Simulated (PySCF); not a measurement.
**At₅ (charge +1): single-point calculation**

System: At₅, charge +1.
Method: RKS B3LYP, At def2-SVP with ECP60; non-relativistic Hamiltonian with a scalar-relativistic core potential; density fitting (PySCF 2.14.0).

It belongs to a series of runs on one base structure; here: multiplicity 1 at the relaxed geometry.

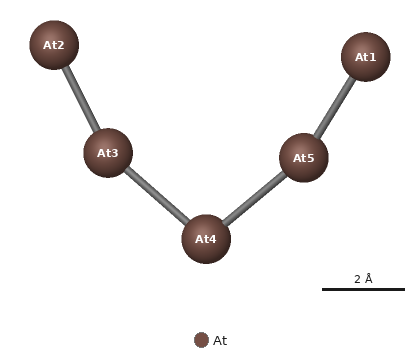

**Figure 1.** The structure as given in the input (ball-and-stick view, seen at a tilt; atoms are numbered from 1 in the order of the input).

Input
```python
mol = gto.M(atom='''
At     3.93931    -2.03384     0.00000
At    -0.73810     4.30795     0.00000
At    -2.01447     1.63321    -0.00001
At    -2.16411    -1.59374     0.00001
At     0.97737    -2.31357    -0.00001''',
    basis={'At': 'def2-SVP'},
    ecp={'At': 'def2-SVP'},
    charge=1, spin=0)
mf = dft.RKS(mol, xc='B3LYP')
mf.grids.atom_grid = (50, 194)  # f atoms: at least (60, 302), unpruned
mf = mf.density_fit()  # At def2-universal-JKFIT
mf.conv_tol = 1e-08; mf.max_cycle = 55
mf.kernel(dm0)
```

The script is an equivalent of the set-up of the self-consistent field. The run itself was carried out by a driver, which started from the orbitals of the step before it where there was one and computed the further properties.

Run on 4 threads of Intel Xeon @ 2.90GHz (Ice Lake), 64 GiB of memory available, shared host.

Launch command:
```bash
OMP_NUM_THREADS=4 python <driver script>
```

Log
```
init E= -1310.99633189268
  HOMO = -0.403283999889306  LUMO = -0.399129334598485  gap/eV = 0.11305
cycle= 1 E= -1312.57595562096  delta_E= -1.58  |g|= 0.32  |ddm|= 3.06
  HOMO = -0.341500939421537  LUMO = -0.3304551713215  gap/eV = 0.30057
cycle= 2 E= -1312.4236866  delta_E= 0.152  |g|= 0.499  |ddm|= 1.99
  HOMO = -0.345689632605566  LUMO = -0.33683189192583  gap/eV = 0.24103
cycle= 3 E= -1312.35078973385  delta_E= 0.0729  |g|= 0.541  |ddm|= 2.75
  HOMO = -0.381339093358352  LUMO = -0.363512920875109  gap/eV = 0.48507
cycle= 4 E= -1312.59459326919  delta_E= -0.244  |g|= 0.129  |ddm|= 1.85
  HOMO = -0.381588932729447  LUMO = -0.363435140254363  gap/eV = 0.49399
cycle= 5 E= -1312.59088432331  delta_E= 0.00371  |g|= 0.138  |ddm|= 0.553
  HOMO = -0.382568491022068  LUMO = -0.361545005032275  gap/eV = 0.57208
cycle= 6 E= -1312.59473817713  delta_E= -0.00385  |g|= 0.111  |ddm|= 0.646
  HOMO = -0.383750607450054  LUMO = -0.362090179609862  gap/eV = 0.58941
cycle= 7 E= -1312.60290636993  delta_E= -0.00817  |g|= 0.0155  |ddm|= 0.342
  HOMO = -0.383945026834892  LUMO = -0.361885418379257  gap/eV = 0.60027
cycle= 8 E= -1312.60304116092  delta_E= -0.000135  |g|= 0.00463  |ddm|= 0.0405
  HOMO = -0.383888526896709  LUMO = -0.361751874679445  gap/eV = 0.60237
cycle= 9 E= -1312.60305260054  delta_E= -1.14e-05  |g|= 0.00239  |ddm|= 0.0115
  HOMO = -0.383903230558481  LUMO = -0.361760041627919  gap/eV = 0.60255
cycle= 10 E= -1312.60305500062  delta_E= -2.4e-06  |g|= 0.00107  |ddm|= 0.00447
  HOMO = -0.383915795488454  LUMO = -0.361771739338921  gap/eV = 0.60257
cycle= 11 E= -1312.60305575778  delta_E= -7.57e-07  |g|= 0.000339  |ddm|= 0.00248
  HOMO = -0.383918941706089  LUMO = -0.361775465569839  gap/eV = 0.60255
cycle= 12 E= -1312.60305584081  delta_E= -8.3e-08  |g|= 7.55e-05  |ddm|= 0.00102
  HOMO = -0.383918268334118  LUMO = -0.361774765362497  gap/eV = 0.60256
cycle= 13 E= -1312.60305584443  delta_E= -3.61e-09  |g|= 7.46e-06  |ddm|= 0.000201
  HOMO = -0.383918203014211  LUMO = -0.36177466261837  gap/eV = 0.60256
```

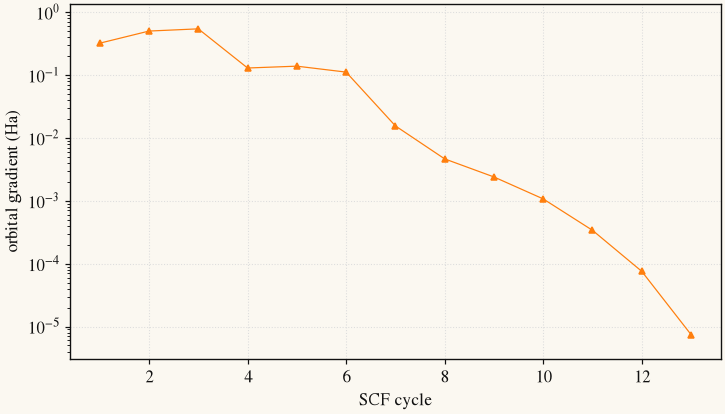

**Figure 2.** Convergence of the self-consistent field: orbital gradient against the SCF cycle. The residual falls almost steadily, with no more than small rises.

```
Extra cycle  E= -1312.60305584435  delta_E= 8.05e-11  |g|= 1.47e-05  |ddm|= 5.68e-05
converged SCF energy = -1312.60305584435
```

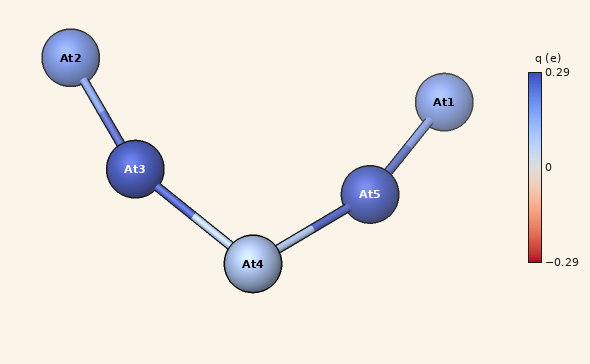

**Figure 3.** Mulliken charges, as the colour of each atom (ball-and-stick view, seen at a tilt; atoms are numbered from 1 in the order of the input). By element: At +0.08 to +0.27 e.

Results in brief

```tsv
quantity	value
outcome	converged
total energy	−1312.603056 hartree
HOMO	−10.45 eV
LUMO	−9.84 eV
wall time	2.4 s (CPU time 9.6 s)
peak memory	1.5 GiB
```
